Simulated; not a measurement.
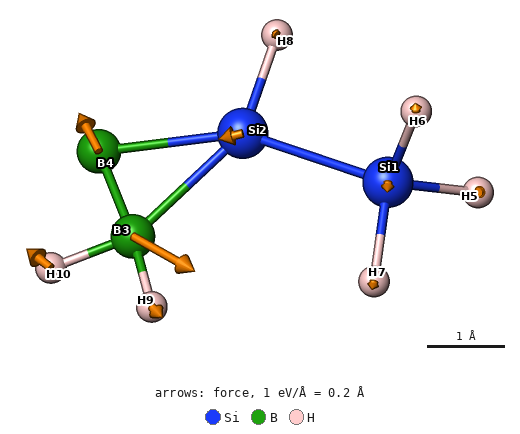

Starting geometry of B₂Si₂H₆ with the computed forces as orange arrows. Style: ball-and-stick. Shown from a free direction.

The run was meant to prepare an end point of a later path (hydrogen shift) calculation, from a guessed geometry; whether the relaxed structure still is that end point isn't judged here.

The calculation used an electronic-structure code, RKS PBE0-D4/cc-pVDZ.

The input:
```yaml
crystal:
  periodic: [false, false, false]
  atoms:
    - { symbol: Si, position_ang: [-1.68224, 0.32489, -0.61225] }
    - { symbol: Si, position_ang: [0.36039, -0.6022, -0.00813] }
    - { symbol: B, position_ang: [1.52428, 0.78028, 0.83974] }
    - { symbol: B, position_ang: [2.2095, -0.53447, 0.76977] }
    - { symbol: H, position_ang: [-1.98105, 0.19801, -2.04656] }
    - { symbol: H, position_ang: [-2.82413, -0.26601, 0.10198] }
    - { symbol: H, position_ang: [-1.72142, 1.7613, -0.31757] }
    - { symbol: H, position_ang: [0.17147, -2.01638, -0.44965] }
    - { symbol: H, position_ang: [1.08464, 1.85506, 0.94002] }
    - { symbol: H, position_ang: [2.51397, 1.13848, 1.35072] }
basis:
  gaussian: { orbitals: cc-pVDZ }
hamiltonian:
  xc: pbe0
  dispersion: d4
relax:
  f_tol: 0.02
  max_steps: 50
```

Command:
```bash
dft run input.yaml --threads 2 --pin off --max-ram 3072MiB --backend cpu --events-out ev --progress --plain --runs-dir out
```

**Is this structure relaxed? If not, where do the atoms go?**

It isn't relaxed: the largest force vector, on B3, is 5.64 eV/Å. The final displacements follow the starting forces only in part (cosine between the two patterns 0.30). Over 25 accepted moves (26 points after the start) the energy falls by 347.3 kJ/mol. Largest force component: 4.6 eV/Å at the start, 0.014 eV/Å at the end. The line search rejected the trial step at point 8 of the run, counted from 0. H10 moves most after the best rigid fit: 2.10 Å. Largest moves by element: H 2.10 Å, B 0.66 Å, Si 0.34 Å. Near-neighbour distances that change, for instance: B3–H10 1.170 → 2.687 Å, B4–H10 1.797 → 1.189 Å, Si2–B4 2.007 → 2.090 Å, Si1–H5 1.471 → 1.500 Å. New bonds form: B4–H10 (1.80 → 1.19 Å). Bonds break: B3–H10 (1.17 → 2.69 Å). Among the angles between lasting bonds that change: Si1–Si2–H8 100.9° → 110.4°, B3–Si2–H8 148.8° → 139.8°, B4–Si2–H8 105.3° → 96.9°.

Timing: the PBE0-D4/cc-pVDZ relaxation behind this (10 atoms in its input) took 67 s (wall time) on 2 threads of Arm Neoverse V1, with a peak memory of 0.19 GiB. The host was shared, and the program was a development build.
